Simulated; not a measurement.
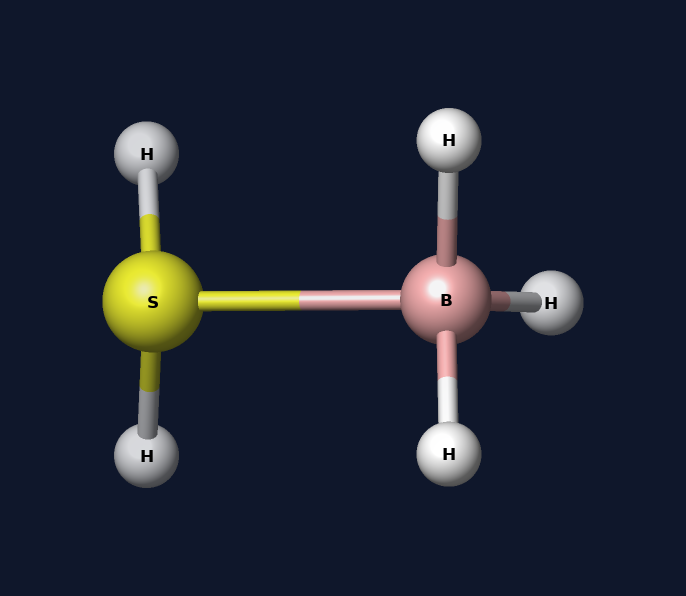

The picture shows a molecular structure as a ball-and-stick model. Every bond is drawn as one stick, whatever its order.

Computed geometry: PBE0-D4/def2-TZVP optimisation.

Question: Which formula does it have?

Answer: BH5S, 7 atoms: 1 boron, 5 hydrogen and 1 sulfur.

Question: Give the symmetry (Schoenflies symbol).

Answer: Cs.

Question: Count the bonded pairs by element.

Answer: 3 B–H, 2 S–H, 1 B–S. Sticks follow a distance rule.

Question: How many atoms are distinct by symmetry?

Answer: 5: 1 B, 1 H, 2 H, 2 H, 1 S.

More results for the same structure follow; atom numbers are the same in all pictures, views and colours differ.

**Dipole moment**

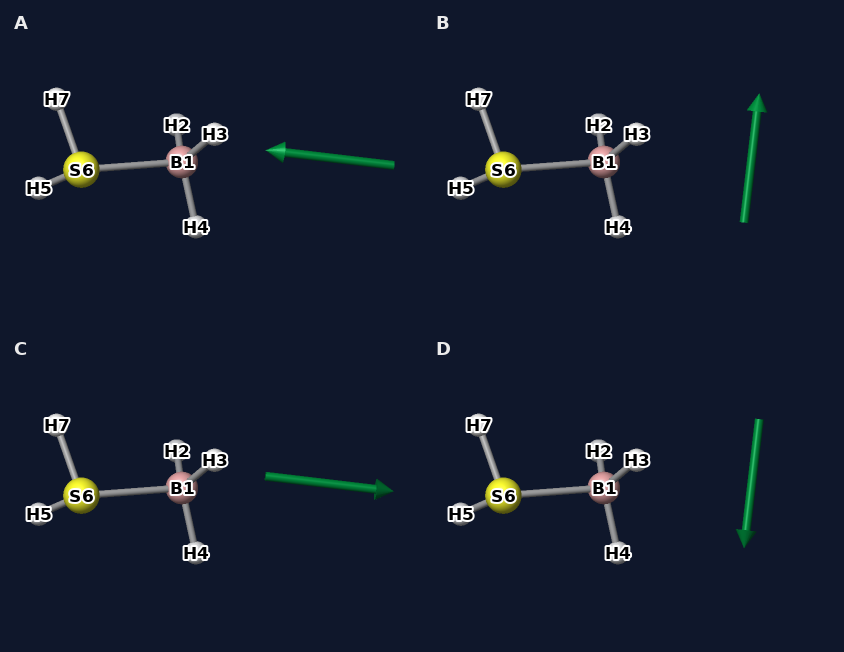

The same molecule four times, each with an arrow. Properties computed with RKS PBE0-D4/def2-TZVP.

Question: Which arrow points along the dipole moment, from the negative to the positive end?

Answer: A. The dipole moment is 3.90 D; it points from the side of H3, H4 to the side of H5, H7 (the outermost atoms at the two ends).

**Electronic properties**

Properties computed with RKS B3LYP-D4/def2-TZVPP.

Question: Estimate the dispersion correction.

Answer: −13.7 kJ/mol.

**Vibrations**

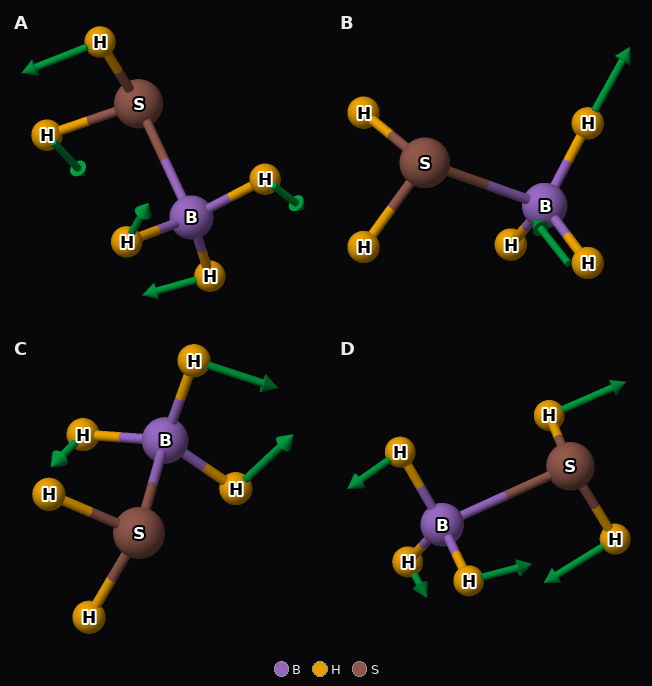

4 normal modes of one molecule or complex, as arrows. Harmonic vibrations computed with RKS PBE0-D4/def2-TZVP at a stationary point of the same level.

Question: Match the panels to the wavenumbers 247 cm⁻¹, 492 cm⁻¹, 1148 cm⁻¹, 2550 cm⁻¹.

Answer: A: 247 cm⁻¹, a torsion or out-of-plane motion in which bond lengths and bond angles hardly change
B: 2550 cm⁻¹, out-of-phase stretching of 2 B–H bonds
C: 1148 cm⁻¹, H–B–H bending
D: 492 cm⁻¹, angle bending

Wall-clock times with 7 atoms in the input: B3LYP-D4/def2-TZVPP, 0.95 s; PBE0-D4/def2-TZVP, 13 s; PBE0-D4/def2-TZVP vibrational analysis, 24 s. They ran on 2 threads of Arm Neoverse V2. Launch command: `dft run in.yaml --threads 2 --pin off --events-out ev --progress --plain --max-ram 4352MiB`. This isn't a like-for-like benchmark. The hosts were shared with other jobs. The program was a development build.
